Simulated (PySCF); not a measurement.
# C₅H₆OSe: runs on many settings, part 2 of 2

PySCF 2.14.0. Atoms count from 0.

**5. Indirect couplings: HCTH407/pcseg-1**

What the job is given:

```
{"job": {"kind": "j", "xc": "HCTH407", "basis": "pcseg-1", "scf": {"aux": "def2-universal-jkfit"}}, "charge": 0, "multiplicity": 1}
O     -2.050197     0.710763     0.888570
C     -1.539688     0.183853    -0.316751
C     -0.075605    -0.143703    -0.229610
C      0.890830     0.824683     0.159998
C      2.164375     0.366038     0.211604
Se     2.285379    -1.425232    -0.255095
C      0.446503    -1.374567    -0.478603
H     -1.874113     0.084655     1.599695
H     -1.702427     0.967525    -1.063414
H     -2.104086    -0.710039    -0.620759
H      0.611789     1.836855     0.397899
H      3.041512     0.928443     0.476175
H     -0.098660    -2.248788    -0.787437
```

Level: HCTH407/pcseg-1 indirect spin-spin coupling, non-relativistic, gas phase.

What it wrote:

```text
final grid: 112560 points
cycle   1  E = -2671.7030427286  dE =  8.671e-02  |g| = 7.567e-01  |ddm| = 4.109e+00
cycle   2  E = -2671.3171367414  dE =  3.859e-01  |g| = 1.470e+00  |ddm| = 2.539e+00
cycle   3  E = -2671.8181917366  dE = -5.011e-01  |g| = 2.027e-01  |ddm| = 2.032e+00
cycle   4  E = -2671.8277675003  dE = -9.576e-03  |g| = 1.164e-01  |ddm| = 4.216e-01
cycle   5  E = -2671.8311961427  dE = -3.429e-03  |g| = 3.726e-02  |ddm| = 1.558e-01
cycle   6  E = -2671.8315051283  dE = -3.090e-04  |g| = 1.252e-02  |ddm| = 5.193e-02
cycle   7  E = -2671.8315398921  dE = -3.476e-05  |g| = 6.065e-03  |ddm| = 1.859e-02
cycle   8  E = -2671.8315501183  dE = -1.023e-05  |g| = 1.394e-03  |ddm| = 7.855e-03
cycle   9  E = -2671.8315505431  dE = -4.249e-07  |g| = 6.210e-04  |ddm| = 2.348e-03
cycle  10  E = -2671.8315506631  dE = -1.199e-07  |g| = 5.808e-05  |ddm| = 8.996e-04
cycle  11  E = -2671.8315506636  dE = -5.325e-10  |g| = 4.068e-05  |ddm| = 1.190e-04
cycle  12  E = -2671.8315506640  dE = -3.661e-10  |g| = 9.340e-06  |ddm| = 4.743e-05
converged SCF energy = -2671.8315506640

Indirect spin-spin couplings (Hz)
  i      j    bonds     total        FC       PSO       DSO        SD
  0 O    1 C    1     12.992    13.887    -0.780    -0.115         -
  0 O    2 C    2     -0.058    -0.528     0.492    -0.021         -
  0 O    3 C    3     -0.355    -0.454     0.117    -0.018         -
  0 O    6 C    3     -0.976    -0.834    -0.155     0.014         -
  0 O    7 H    1    -65.246   -54.670   -10.175    -0.401         -
  0 O    8 H    2    -13.177   -12.500    -0.755     0.078         -
  0 O    9 H    2     -1.849    -1.431    -0.573     0.155         -
  0 O   12 H    4      0.423     0.418    -0.083     0.089         -
  1 C    2 C    1     54.047    54.876    -1.149     0.320         -
  1 C    3 C    2      2.116     2.168    -0.092     0.040         -
  1 C    4 C    3      4.197     4.148     0.092    -0.044         -
  1 C    6 C    2      4.204     4.217    -0.066     0.053         -
  1 C    7 H    2     -2.505    -2.508     0.495    -0.492         -
  1 C    8 H    1    152.243   151.335    -0.119     1.027         -
  1 C    9 H    1    144.365   143.353    -0.028     1.040         -
  1 C   10 H    3      1.507     1.446    -0.054     0.115         -
  1 C   12 H    3      2.769     2.678    -0.036     0.128         -
  2 C    3 C    1     69.492    73.686    -4.540     0.346         -
  2 C    4 C    2      1.189     1.124    -0.013     0.078         -
  2 C    6 C    1     78.782    85.630    -7.226     0.377         -
  2 C    7 H    3      0.965     0.766    -0.051     0.251         -
  2 C    8 H    2     -4.724    -4.769    -0.088     0.133         -
  2 C    9 H    2      0.373     0.497    -0.242     0.119         -
  2 C   10 H    2      1.309     2.047    -0.655    -0.084         -
  2 C   11 H    3      7.714     7.960     0.179    -0.424         -
  2 C   12 H    2      0.939     2.098    -0.999    -0.160         -
  3 C    4 C    1     80.265    87.326    -7.392     0.330         -
  3 C    6 C    2      2.545     2.451     0.025     0.069         -
  3 C    8 H    3      1.807     1.770    -0.075     0.112         -
  3 C    9 H    3      4.015     4.112     0.252    -0.350         -
  3 C   10 H    1    153.178   152.059    -0.004     1.122         -
  3 C   11 H    2      1.425     2.569    -0.866    -0.277         -
  3 C   12 H    3      6.556     6.815     0.207    -0.466         -
  4 C    6 C    2      5.341     6.397    -1.095     0.039         -
  4 C    7 H    5      0.174     0.125     0.091    -0.042         -
  4 C    8 H    4     -0.885    -0.904     0.179    -0.160         -
  4 C   10 H    2      4.573     5.640    -0.878    -0.189         -
  4 C   11 H    1    171.475   170.494    -0.321     1.302         -
  4 C   12 H    3      2.426     2.980     0.065    -0.618         -
  6 C    8 H    3      5.948     5.914     0.189    -0.154         -
  6 C    9 H    3      3.513     3.348    -0.176     0.341         -
  6 C   10 H    3      7.331     7.430     0.311    -0.410         -
  6 C   11 H    3      1.554     2.124     0.046    -0.616         -
  6 C   12 H    1    171.310   170.271    -0.340     1.379         -
  7 H    8 H    3     10.088    11.385     3.163    -4.460         -
  7 H    9 H    3     -0.199    -0.019     0.825    -1.004         -
  7 H   11 H    6     -0.231    -0.016     0.443    -0.658         -
  7 H   12 H    5      0.280     0.112     0.043     0.125         -
  8 H    9 H    2     -9.295    -8.988     1.610    -1.917         -
  8 H   10 H    4      0.300    -0.082    -0.365     0.747         -
  8 H   12 H    4     -1.235    -1.128     0.706    -0.814         -
  9 H   10 H    4     -0.681    -0.235     1.154    -1.600         -
  9 H   12 H    4      0.840    -0.046    -0.992     1.879         -
 10 H   11 H    3      4.023     4.044     0.408    -0.429         -
 11 H   12 H    4      0.260     1.738     1.173    -2.651         -
```

Run time: 34 s. Hardware: 1 thread of Arm Neoverse N1, shared host; peak memory 0.51 GiB.

This basis has no tight s functions, so the Fermi-contact terms are rough.

A choice of the couplings up to four bonds, sorted by the number of bonds, with means over like pairs; isotopes 13C, 1H, 17O:

| pair | bonds | J (Hz) | Fermi contact (Hz) | dihedral (°) |
| --- | --- | --- | --- | --- |
| C4–H11 | 1 | 171.5 | 170.5 | – |
| C6–H12 | 1 | 171.3 | 170.3 | – |
| C3–H10 | 1 | 153.2 | 152.1 | – |
| C1–H8 | 1 | 148.3 | 147.3 | – |
| C3–C4 | 1 | 80.3 | 87.3 | – |
| C2–C6 | 1 | 78.8 | 85.6 | – |
| C2–C3 | 1 | 69.5 | 73.7 | – |
| O0–H7 | 1 | -65.2 | -54.7 | – |
| C1–C2 | 1 | 54.0 | 54.9 | – |
| H8–H9 | 2 | -9.3 | -9.0 | – |
| O0–H8 | 2 | -7.5 | -7.0 | – |
| C4–C6 | 2 | 5.3 | 6.4 | – |
| C4–H10 | 2 | 4.6 | 5.6 | – |
| C1–C6 | 2 | 4.2 | 4.2 | – |
| C3–C6 | 2 | 2.5 | 2.5 | – |
| C1–H7 | 2 | -2.5 | -2.5 | – |
| C2–H8 | 2 | -2.2 | -2.1 | – |
| C1–C3 | 2 | 2.1 | 2.2 | – |
| C2–H11 | 3 | 7.7 | 8.0 | 180 |
| C6–H10 | 3 | 7.3 | 7.4 | -179 |
| C3–H12 | 3 | 6.6 | 6.8 | -180 |
| H7–H8 | 3 | 4.9 | 5.7 | – |
| C6–H8 | 3 | 4.7 | 4.6 | – |
| C1–C4 | 3 | 4.2 | 4.1 | 179 |
| H10–H11 | 3 | 4.0 | 4.0 | -1 |
| C3–H8 | 3 | 2.9 | 2.9 | – |
| C1–H12 | 3 | 2.8 | 2.7 | 2 |

Means hide unlike values in this fixed geometry: O0–H8 from -13.2 to -1.8 Hz; C2–H8 from -4.7 to 0.4 Hz; H7–H8 from -0.2 to 10.1 Hz. They hold only if the pairs exchange fast.

The spin-dipole term was not solved, so all couplings lack that part.

The response was solved for the nuclei of C, H alone, so couplings that need other nuclei can be missing.

Quadrupole couplings from the field gradients of the same density:

| atom | isotope | eQq/h (MHz) | η |
| --- | --- | --- | --- |
| O0 | 17O | 11.5 | 0.89 |

Joined with the shifts from before (PBE0/pcSseg-1, unscaled), the couplings predict the line list below for 300 MHz.

1H NMR δ 7.73 (d, J = 4.0 Hz, 1H), 7.63 (d, J = 4.0 Hz, 1H), 7.39 (s, 1H), 4.97 (s, 2H), 0.51 (br s, 1H).

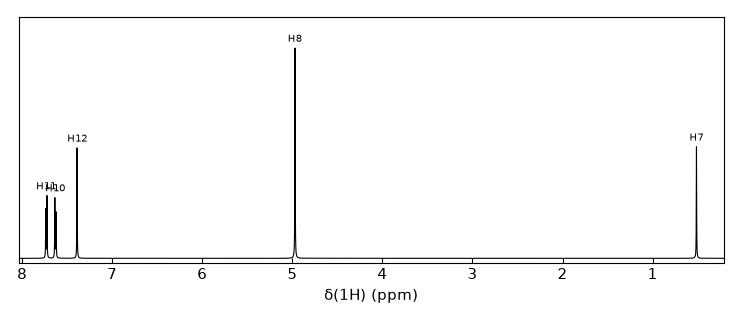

Simulated proton spectrum at 300 MHz, by exact diagonalisation of each spin system; lines 1.2 Hz wide, exchangeable protons uncoupled.

**6. Shielding tensors: BLYP/cc-pVDZ**

The job, as its differences from that of step 5:

```diff
@@ -1,2 +1,2 @@
-{"job": {"kind": "j", "xc": "HCTH407", "basis": "pcseg-1", "scf": {"aux": "def2-universal-jkfit"}}, "charge": 0, "multiplicity": 1}
+{"job": {"kind": "nmr", "xc": "BLYP", "basis": "cc-pVDZ", "pop": false, "scf": {"conv": 0.1, "max_cycle": 93}}, "charge": 0, "multiplicity": 1}
 O     -2.050197     0.710763     0.888570
```

With the program's defaults for keys left out, this is: GIAO BLYP/cc-pVDZ NMR shielding, non-relativistic, gas phase.

What it wrote:

```text
final grid: 112560 points
cycle   1  E = -2670.6309309342  dE =  2.305e-01  |g| = 8.582e-01  |ddm| = 7.841e+00
cycle   2  E = -2670.0621133507  dE =  5.688e-01  |g| = 1.747e+00  |ddm| = 4.106e+00
cycle   3  E = -2670.7777296066  dE = -7.156e-01  |g| = 2.368e-01  |ddm| = 2.984e+00
cycle   4  E = -2670.7887655385  dE = -1.104e-02  |g| = 1.557e-01  |ddm| = 6.507e-01
converged SCF energy = -2670.7887655385

GIAO shielding tensors (ppm)
atom      isotropic    diamagn.    paramagn.     s11        s22        s33       span
  0 O      272.882     386.564    -113.682    239.299    268.978    310.371     71.072
  1 C      130.118     248.688    -118.570    105.140    123.334    161.881     56.742
  2 C       48.173     247.389    -199.216    -17.293     19.425    142.388    159.681
  3 C       75.358     251.408    -176.050      0.716     56.232    169.127    168.411
  4 C       59.912     257.597    -197.685    -24.500     57.708    146.528    171.028
  5 Se    1215.687    2998.130   -1782.443    920.294   1326.499   1400.268    479.975
  6 C       53.071     262.039    -208.968    -32.748     69.498    122.464    155.211
  7 H       32.493      33.618      -1.125     25.385     31.734     40.361     14.975
  8 H       26.945      29.680      -2.735     24.073     26.301     30.460      6.387
  9 H       27.218      30.645      -3.427     22.824     27.829     31.003      8.179
 10 H       25.045      32.660      -7.616     23.350     24.177     27.607      4.256
 11 H       24.476      30.575      -6.099     22.480     23.319     27.629      5.149
 12 H       24.408      33.588      -9.180     21.897     22.918     28.408      6.511
```

Wall time 23 s (1 thread of Arm Neoverse N1, shared host); peak memory 0.65 GiB.

A normal end doesn't make this result sound: the SCF threshold of 0.1 Eh is far too loose. Its shieldings differ from those of step 2 (PBE0/pcSseg-1) by up to 25 ppm (C3).

**7. Comparing the runs: NMR shifts**

Shifts (ppm) of some atoms, chosen among heavy atoms and hydrogens apart, with basis size and wall time:

| run | C2 | C4 | C6 | C3 | H11 | H12 | Se5 | functions | time |
| --- | --- | --- | --- | --- | --- | --- | --- | --- | --- |
| PBE0/pcSseg-1 | 151.1 | 143.4 | 137.6 | 136.1 | 7.73 | 7.39 | 563 | 173 | 37 s |
| OPBE/pcSseg-1 | 142.4 | 132.2 | 126.7 | 128.6 | 7.63 | 7.27 | 518 | 173 | 61 s |

**8. What came out**

The summary covers parts 1 to 2.

```
                                                              quantity                                            value
                                13C shifts against TMS (PBE0/pcSseg-1)             151.1, 143.4, 137.6, 136.1, 67.4 ppm
1H shifts against TMS (PBE0/pcSseg-1, means over atoms taken as alike)                 7.73, 7.63, 7.39, 4.97, 0.51 ppm
                                17O shifts against H2O (PBE0/pcSseg-1)                                         58.9 ppm
                             77Se shifts against Me2Se (PBE0/pcSseg-1)                                          563 ppm
                                       lowest singlet (PBE0/def2-SVPD)                      5.37 eV (231 nm), f = 0.002
                              brightest single state of those computed                      state 2, 5.41 eV, f = 0.130
                                                        lowest triplet                                          3.68 eV
                       largest coupling of the table (HCTH407/pcseg-1)                         1J(C,H) C4–H11, 171.5 Hz
                                             range of the shift of Se5                                   518 to 563 ppm
                                         property runs in this session  5, of which 0 failed and 1 gave unsound results
```

In words: Single values in the summary come from the first sound run of each kind (PBE0/pcSseg-1; PBE0/def2-SVPD; HCTH407/pcseg-1), which need not be the best level. At PBE0/pcSseg-1: Shielding is most anisotropic at Se5 (span 490 ppm, paramagnetic term -1802 ppm). NICS(1)zz of -24 ppm above the planar ring from C2 marks a diatropic (aromatic) ring current. The lowest singlet, at 5.37 eV, is HOMO→LUMO+1 0.84, HOMO−1→LUMO+1 0.10 and is weak; of the 6 states computed, the strongest absorption comes from state 2 at 5.41 eV (the last state computed absorbs too, and its partners may lie past the list). The lowest triplet lies 1.69 eV below the lowest singlet (triplets in Tamm-Dancoff, singlets in full TDDFT). In the run at HCTH407/pcseg-1, the largest coupling of the table is C4–H11, 171.5 Hz, of which the Fermi-contact term gives 170.5 Hz. Couplings across rotatable bonds belong to this one conformer; where others are populated, the observed values are averages. Across the 2 runs the shift of Se5 moves most, between 518 (OPBE/pcSseg-1) and 563 ppm (PBE0/pcSseg-1). Most of that comes from the computed reference, not from the atom's own shielding. Spin-orbit coupling is left out, which matters for shieldings and couplings at and beside the heavy atoms. Couplings from bases without tight functions are rough.
